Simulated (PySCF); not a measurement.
## Electronic structure of C₆H₁₀O₃Si in real space

The calculation's input:

```
{"job": {"kind": "nmr", "xc": "PBE0", "basis": "pcSseg-1"}, "charge": 0, "multiplicity": 1}
C     -2.770303     0.171558     0.088070
C     -1.612708    -0.158440    -0.847474
C     -0.253921     0.077935    -0.188500
Si     1.247907     0.017194    -1.373258
C      2.586414     0.431137    -0.050003
O      3.681888     0.878768    -0.275608
C      2.087911     0.246812     1.380130
O      1.196132    -0.829509     1.557192
C      0.047190    -0.966132     0.852858
O     -0.626334    -1.937098     1.058368
H     -3.720410    -0.007521    -0.408969
H     -2.722920    -0.456267     0.973486
H     -2.735144     1.215836     0.394547
H     -1.678006    -1.205824    -1.143598
H     -1.683220     0.454294    -1.748812
H     -0.264555     1.058638     0.302888
H      1.470208    -1.308947    -1.940102
H      1.192382     1.081770    -2.370380
H      2.925745     0.047212     2.054036
H      1.626596     1.199262     1.682093
```

Run with:

```sh
OMP_NUM_THREADS=1 python probes_run.py task.json out
```

Geometry: GFN2-xTB.

Level of theory: PBE0/pcSseg-1, SCF density, gas phase, non-relativistic in PySCF 2.14.0.

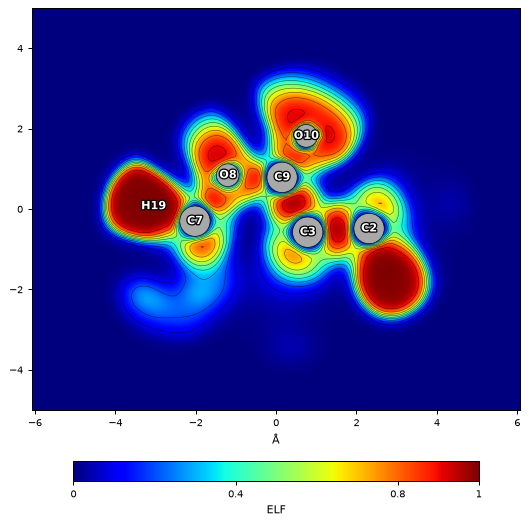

Figure 1. Electron localisation function on the plane of atoms C2, C3 and C9. Grey discs cover the atomic cores.

Question: What does the map show?

Answer:
- The section cuts through C, O and H sites.
- C–O (1.20 Å): the ELF peaks at about 0.85 between the atoms; a multiple bond.
- C–C (1.51 Å): the ELF peaks at about 0.95 between the atoms, as expected for localised, covalent bonding.
- C–H (1.09 Å): the ELF climbs to about 1 towards the hydrogen, as it does in any bond to H; a covalent bond by its length.
- C–O (1.35 Å): the ELF peaks at about 0.85 between the atoms: a polar covalent bond.
- The ELF also peaks beside O8 and O10, away from the bonds: lone-pair regions.

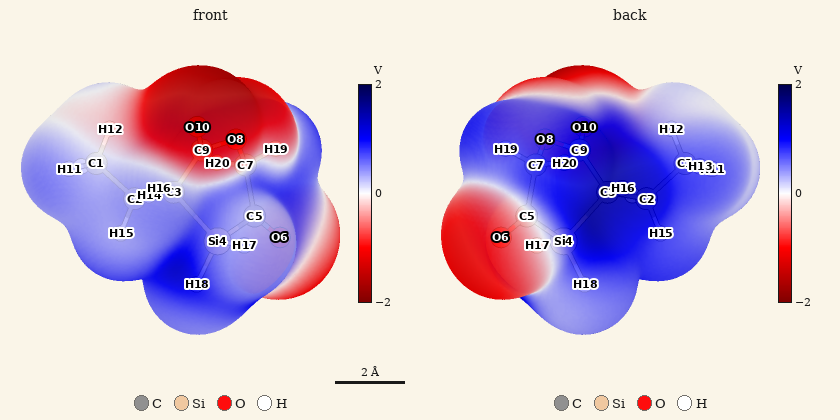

Figure 2. The electrostatic potential painted on the density surface at 0.001 e/bohr³, seen from the front and from behind; red is negative and blue positive.

Question: Describe the electrostatic potential map.

Answer: The most negative region (about −1.6 V, or −37 kcal/mol for a unit charge) lies over O10, the most positive (about +1.5 V, or +35 kcal/mol for a unit charge) over Si4, C5, H16 and H20. O10 is a likely acceptor of a hydrogen bond.

Question: How polar is the molecule by this calculation?

Answer: Its dipole moment is 3.06 D.

Run time: the PBE0/pcSseg-1 NMR shielding run behind this (20 atoms in its input) took 67 s of wall time on one thread of Arm Neoverse V1, with a peak memory of 1.1 GiB. The host was shared, so the time is rough.
